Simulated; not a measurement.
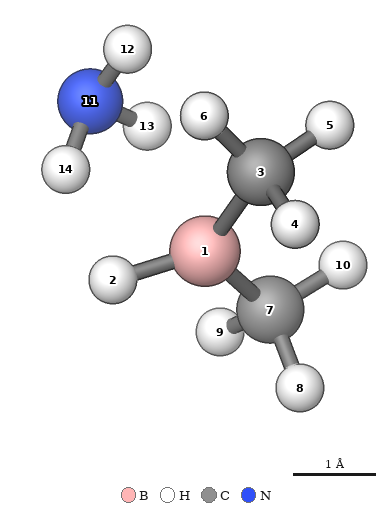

Starting structure of C2H10BN. Style: ball-and-stick. Shown from a free direction.

The run was meant to prepare an end point of a later path (reaction) calculation, from a guessed geometry; whether the relaxed structure still is that end point isn't judged here.

Theory: RKS B3LYP-D4/6-31G*.

The input:
```yaml
crystal:
  periodic: [false, false, false]
  atoms:
    - { symbol: B, position_ang: [-0.008612, -0.139033, -0.005012] }
    - { symbol: H, position_ang: [-0.077005, -0.41434, 1.157384] }
    - { symbol: C, position_ang: [1.405294, -0.140063, -0.694118] }
    - { symbol: H, position_ang: [1.60274, -1.181223, -1.003217] }
    - { symbol: H, position_ang: [1.460218, 0.464369, -1.607569] }
    - { symbol: H, position_ang: [2.23351, 0.134319, -0.030706] }
    - { symbol: C, position_ang: [-1.351479, -0.032133, -0.817636] }
    - { symbol: H, position_ang: [-1.650043, -1.064752, -1.068204] }
    - { symbol: H, position_ang: [-2.189168, 0.381608, -0.243967] }
    - { symbol: H, position_ang: [-1.266637, 0.505881, -1.769229] }
    - { symbol: "N", position_ang: [0.027396, 2.3628, 1.132597] }
    - { symbol: H, position_ang: [0.933114, 2.382137, 0.66959] }
    - { symbol: H, position_ang: [-0.686735, 2.487768, 0.418946] }
    - { symbol: H, position_ang: [-0.093894, 1.415261, 1.536941] }
basis:
  gaussian: { orbitals: "6-31G*" }
hamiltonian:
  xc: b3lyp
  dispersion: d4
relax:
  f_tol: 0.03
  max_steps: 50
```

Run as
```bash
dft run input.yaml --threads 1 --pin off --max-ram 2048MiB --backend cpu --events-out ev --progress --plain --runs-dir out
```

**What does the optimiser find from here?**

The largest move after the best rigid fit is that of H14, 0.33 Å. By element the largest moves are H 0.33 Å, N 0.11 Å, B 0.06 Å, C 0.01 Å. Near-neighbour distances that change, for instance: N11–H14 1.037 → 1.017 Å, B1–H2 1.197 → 1.204 Å. The energy falls by 5.64 kJ/mol in 4 accepted moves (6 points after the start). The largest force component goes from 0.87 to 0.022 eV/Å. The line search rejected the trial steps at points 2, 4 of the run, counted from 0. The run took 29 s on 1 thread of Arm Neoverse V1, on a shared host, peak memory 0.16 GiB.

History of the run:

```csv
step,"E − E(0), kJ/mol","largest force component, eV/Å",note
0,0.00,0.8690,
1,-3.87,0.5720,
2,5.73,1.7346,rejected
3,-4.96,0.4562,
4,-4.75,0.4539,rejected
5,-5.56,0.0571,
6,-5.64,0.0216,
```

The structure at the end:

```xyz
14

B    -0.0104   -0.1947    0.0007
H    -0.0789   -0.5951    1.1347
C     1.4038   -0.1360   -0.6863
H     1.6100   -1.1619   -1.0393
H     1.4588    0.5093   -1.5712
H     2.2296    0.1098   -0.0080
C    -1.3490   -0.0251   -0.8093
H    -1.6332   -1.0390   -1.1413
H    -2.1962    0.3310   -0.2108
H    -1.2668    0.5853   -1.7165
N     0.0434    2.4354    1.0536
H     0.9294    2.2686    0.5851
H    -0.6970    2.3890    0.3593
H    -0.1047    1.6860    1.7252
```

The end point in the same view:

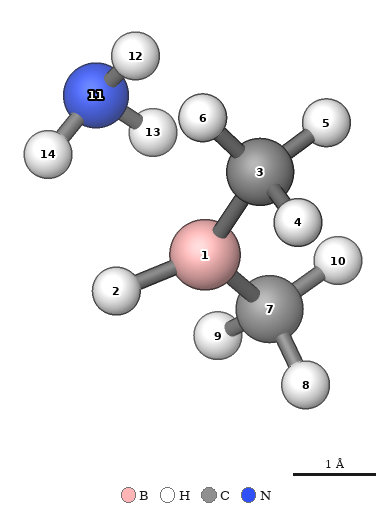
